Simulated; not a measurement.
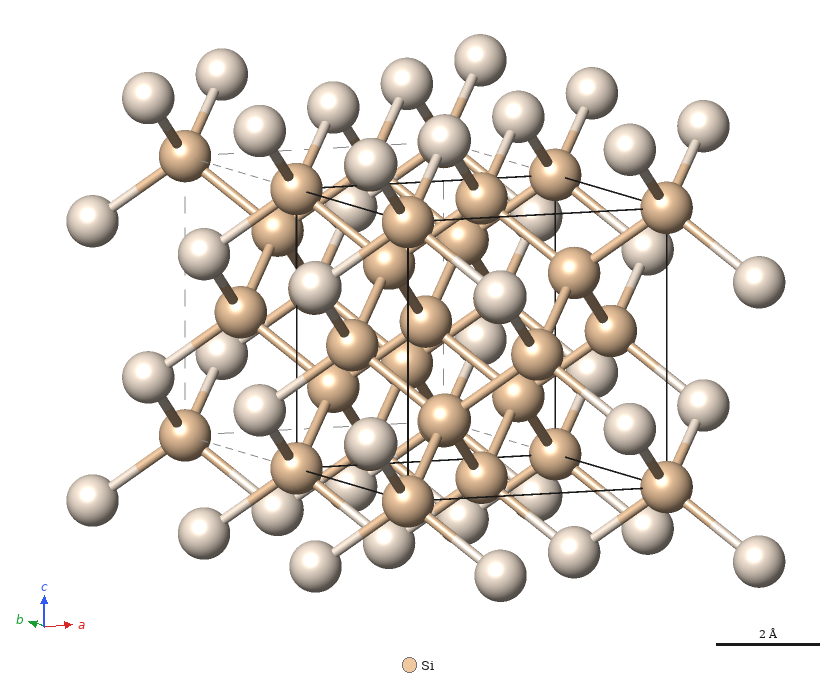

This ball-and-stick model is shown slightly off an axis. One conventional unit cell is drawn solid; the view covers 1×2×1 cells. Bonded neighbours in the next cells are drawn too, in fainter colours.

Si, space group Fd-3m (No. 227), a = 5.47 Å, b = 5.47 Å, c = 5.47 Å, α = 90.00°, β = 90.00°, γ = 90.00°.

Run with DFT PBE, scalar-relativistic, plane waves, PAW and these settings: 420 eV cutoff, k-points about 0.25 Å⁻¹ apart, Gaussian smearing of 0.02 eV, no spin polarisation.

What is the band gap, if any?

Answer. A semiconductor at this level, with a gap of 0.65 eV on the k-mesh (the true edges may lie between mesh points, so the gap can be somewhat smaller).

Origin of the cell: a structure type filled with this element by a generator (whether the element takes this form wasn't checked). Earlier steps of the study may have refined or changed the cell and positions. A calculation with the program used it as input.

Time and hardware: the run behind this (4 atoms in its input, 2 SCF iterations) took 5.2 s of wall time on one thread of Arm Neoverse V1, with a peak memory of 0.32 GiB. The host was shared with other jobs. The program was a development build.
